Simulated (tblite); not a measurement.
**C2H3FO (acetyl fluoride): levels of theory compared**

Aim: a comparison of 3 runs (GFN1-xTB, IPEA1-xTB, GFN2-xTB) of C2H3FO (acetyl fluoride). 

The results are computed with tblite 0.8.0.

12 further runs of the same task are left out: 12 set aside as unsound or not needed.

### 1 The system as given

The species is C2H3FO (7 atoms), meant as a singlet with charge 0. SMILES: `CC(=O)F`. The C1–H6 distance was set to 1.419 Å, away from the relaxed value.

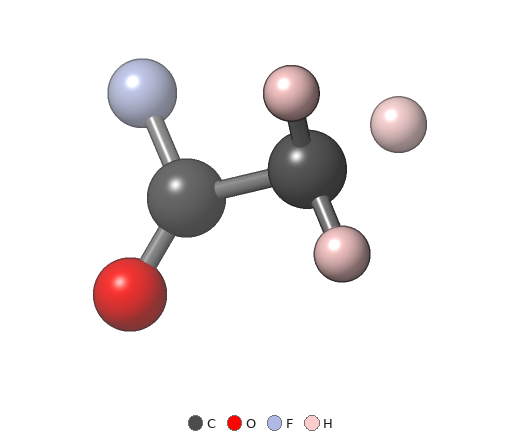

Viewed from a chosen angle; carbon dark grey, oxygen red, fluorine light blue, hydrogen pink.

### 2 Energy and forces at GFN1-xTB (run 1)

Contents of xtb_job.py:

```python
import json
import numpy as np
from ase import Atoms
from ase.units import Bohr
from tblite.ase import TBLite
from ase.units import kJ, mol as mol_
from ase.units import Debye

system = Atoms(["C", "C", "O", "F", "H", "H", "H"], positions=Bohr * np.array([
    [0.522902, 0.480949, 0.989617],
    [-1.707352, 0.387596, -0.719111],
    [-3.862623, 0.139399, -0.211133],
    [-0.981320, 0.637002, -3.154628],
    [-0.081791, 0.278842, 2.941742],
    [2.231105, -1.479920, 0.334160],
    [1.513875, 2.271199, 0.726889],
]))
start = system.get_positions()

system.calc = TBLite(method="GFN1-xTB", accuracy=0.1, spin_polarization=1.0, verbosity=0)
print(f"Potential energy: {system.get_potential_energy() / (kJ / mol_):.6f} kJ/mol")
print(f"Dipole: {np.linalg.norm(system.get_dipole_moment()) / Debye:.4f} D")
for a, q in zip(system, system.get_charges()):
    print(f"{a.symbol}{a.index + 1} {q:+.4f}")
print("Forces (eV/angstrom):")
for a, F in zip(system, system.get_forces()):
    print(f"{a.symbol:<2} {F[0]:11.6f} {F[1]:11.6f} {F[2]:11.6f}")
json.dump(dict(energy=system.get_potential_energy(), forces=system.get_forces().tolist(), dipole=system.get_dipole_moment().tolist(), charges=system.get_charges().tolist(),
               symbols=system.get_chemical_symbols(), start=start.tolist(), final=system.positions.tolist()), open("results.json", "w"))
```

Launch:

```sh
python xtb_job.py
```

What it wrote:

```text
Potential energy: -41104.064622 kJ/mol
Dipole: 3.7155 D
C1 -0.1076
C2 +0.5963
O3 -0.4488
F4 -0.2497
H5 +0.0702
H6 +0.0661
H7 +0.0735
Forces (eV/angstrom):
C     2.427878   -2.708960   -1.097567
C     0.055064   -0.247048   -0.095299
O     0.238308    0.055006   -0.045214
F    -0.029471    0.016989    0.220432
H     0.170648   -0.201540   -0.058929
H    -2.964871    3.356996    1.128941
H     0.102445   -0.271442   -0.052363
```

Run time: 0.26 s. Hardware: 1 thread of Arm Neoverse N1, shared host.

### 3 Energy and gradient at IPEA1-xTB (run 2)

Contents of start.xyz:

```xyz
7

C      0.276708     0.254507     0.523683
C     -0.903492     0.205107    -0.380537
O     -2.044012     0.073767    -0.111727
F     -0.519292     0.337087    -1.669357
H     -0.043282     0.147557     1.556703
H      1.180650    -0.783140     0.176830
H      0.801108     1.201867     0.384653
```

Contents of calc.py:

```python
import json
import numpy as np
from ase.io import read
from tblite.ase import TBLite
from ase.units import kJ, mol as mol_
from ase.units import Debye

molecule = read("start.xyz")
start = molecule.get_positions()

molecule.calc = TBLite(method="IPEA1-xTB", accuracy=0.1, spin_polarization=1.0)
print(f"E: {molecule.get_potential_energy() / (kJ / mol_):.6f} kJ/mol")
print(f"Dipole: {np.linalg.norm(molecule.get_dipole_moment()) / Debye:.4f} D")
for a, q in zip(molecule, molecule.get_charges()):
    print(f"{a.symbol}{a.index + 1} {q:+.4f}")
print("Forces (eV/angstrom):")
for a, F in zip(molecule, molecule.get_forces()):
    print(f"{a.symbol:<2} {F[0]:11.6f} {F[1]:11.6f} {F[2]:11.6f}")
json.dump(dict(energy=molecule.get_potential_energy(), forces=molecule.get_forces().tolist(), dipole=molecule.get_dipole_moment().tolist(), charges=molecule.get_charges().tolist(),
               symbols=molecule.get_chemical_symbols(), start=start.tolist(), final=molecule.positions.tolist()), open("results.json", "w"))
```

Launch:

```sh
python calc.py
```

What it wrote:

```text
------------------------------------------------------------
  cycle        total energy    energy error   density error
------------------------------------------------------------
      1     -16.18380792402  -1.6325095E+01   3.6075870E-01
      2     -16.31299886719  -1.2919094E-01   2.5509571E-01
      3     -16.49631472152  -1.8331585E-01   1.6261991E-01
      4     -16.58306427816  -8.6749557E-02   2.1930103E-02
      5     -16.58589526235  -2.8309842E-03   6.3858826E-03
      6     -16.58614287718  -2.4761483E-04   1.4617572E-03
      7     -16.58614947865  -6.6014663E-06   3.6525912E-04
      8     -16.58614944078   3.7869643E-08   1.1033442E-04
      9     -16.58614952036  -7.9582662E-08   4.1599020E-05
     10     -16.58614953773  -1.7368972E-08   1.2267470E-06
------------------------------------------------------------

 total:                                   0.006 sec
E: -43546.929620 kJ/mol
Dipole: 3.3529 D
C1 -0.0375
C2 +0.2776
O3 -0.2646
F4 -0.1618
H5 +0.0592
H6 +0.0588
H7 +0.0682
Forces (eV/angstrom):
C     3.493508   -3.852102   -1.433350
C     0.467024   -0.354986    0.189043
O    -0.333555   -0.001322    0.134639
F     0.144614    0.096401   -0.421061
H     0.298558   -0.295456   -0.015119
H    -4.234789    4.785536    1.611963
H     0.164640   -0.378070   -0.066116
```

Wall time 0.93 s (1 thread of Arm Neoverse N1, shared host); peak memory 0.092 GiB.

### 4 Energy and forces at GFN2-xTB (run 3)

Contents of calc.py:

```python
"""GFN2-xTB energy and gradient"""
import json
import numpy as np
from tblite.interface import Calculator

symbols = ["C", "C", "O", "F", "H", "H", "H"]
numbers = np.array([6, 6, 8, 9, 1, 1, 1])
positions = np.array([  # bohr
    [0.522902, 0.480949, 0.989617],
    [-1.707352, 0.387596, -0.719111],
    [-3.862623, 0.139399, -0.211133],
    [-0.981320, 0.637002, -3.154628],
    [-0.081791, 0.278842, 2.941742],
    [2.231105, -1.479920, 0.334160],
    [1.513875, 2.271199, 0.726889],
])

xtb = Calculator("GFN2-xTB", numbers, positions, charge=0, uhf=0)
xtb.set("verbosity", 0)
xtb.set("accuracy", 0.1)
result = xtb.singlepoint()

print(f"Total energy: {result.get('energy') * 627.5095:.8f} kcal/mol")
eps = np.atleast_2d(result.get("orbital-energies")) * 27.211386
occ = np.atleast_2d(result.get("orbital-occupations"))
filled = occ.sum(axis=0) if eps.shape[0] == 1 else occ[0]
homo = np.nonzero(filled > 0.5)[0].max()
print("  MO   occupation   energy/eV")
for i in range(max(0, homo - 4), min(eps.shape[1], homo + 5)):
    print(f"{i + 1:4d} {filled[i]:10.4f} {eps[0, i]:12.4f}")
mu = result.get("dipole") * 2.541746
print(f"dipole: {np.linalg.norm(mu):.4f} D, components " + " ".join(f"{c:.4f}" for c in mu))
q = result.get("charges")
g = result.get("gradient")
print("atom     charge      dE/dx        dE/dy        dE/dz   (Eh/bohr)")
for i, s in enumerate(symbols):
    print(f"{s:<2}{i + 1:<3} {q[i]:9.4f} {g[i, 0]:12.7f} {g[i, 1]:12.7f} {g[i, 2]:12.7f}")
print(f"gradient norm {np.linalg.norm(g):.6f} Eh/bohr")
out = {k: np.asarray(result.get(k)).tolist() for k in ("energy", "gradient", "charges", "dipole", "orbital-energies", "orbital-occupations")}
out.update(symbols=symbols, positions=(positions * 0.529177210903).tolist())
json.dump(out, open("results.json", "w"))
```

Launch:

```sh
python calc.py
```

What it wrote:

```text
Total energy: -9143.83125254 kcal/mol
  MO   occupation   energy/eV
   8     2.0000     -14.1185
   9     2.0000     -13.9669
  10     2.0000     -13.7185
  11     2.0000     -13.4139
  12     2.0000     -12.5360
  13     0.0000      -7.6204
  14     0.0000      -4.1274
  15     0.0000       1.5371
  16     0.0000       3.9011
dipole: 3.3056 D, components 2.8201 0.2000 1.7129
atom     charge      dE/dx        dE/dy        dE/dz   (Eh/bohr)
C 1     -0.1242   -0.0378232    0.0434990    0.0159102
C 2      0.3938   -0.0097274    0.0055379   -0.0096939
O 3     -0.3118    0.0022942   -0.0003448    0.0013098
F 4     -0.2088    0.0001024   -0.0011750    0.0075266
H 5      0.0871   -0.0045410    0.0046783    0.0029308
H 6      0.0678    0.0523456   -0.0595423   -0.0195157
H 7      0.0961   -0.0026506    0.0073469    0.0015323
gradient norm 0.103155 Eh/bohr
```

Run time: 0.22 s. Hardware: 1 thread of Arm Neoverse N1, shared host.

### 5 All runs side by side

```
run      level  spin polarization  energy (Eh)  dipole moment (D)  largest force (eV/Å)  wall time
  1   GFN1-xTB                  1   -15.655711               3.72                 4.619     0.26 s
  2  IPEA1-xTB                  1   -16.586149               3.35                 6.590     0.93 s
  3   GFN2-xTB                  –   -14.571622               3.31                 4.198     0.22 s
```

### 6 Results

| quantity | value |
| --- | --- |
| run 3: total energy | -14.57162 Eh |
| run 3: dipole moment | 3.31 D |
| run 3: HOMO energy | -12.54 eV |
| run 3: LUMO energy | -7.62 eV |
| run 3: HOMO–LUMO gap | 4.92 eV |
| run 3: largest force on an atom | 4.198 eV/Å |

**Reading.** The dipole moment (its size) runs from 3.31 D (GFN2-xTB) to 3.72 D (GFN1-xTB). Force-field and semi-empirical energies have zeros of their own, so their totals don't compare. All runs together took 1.4 s, the longest 0.93 s.
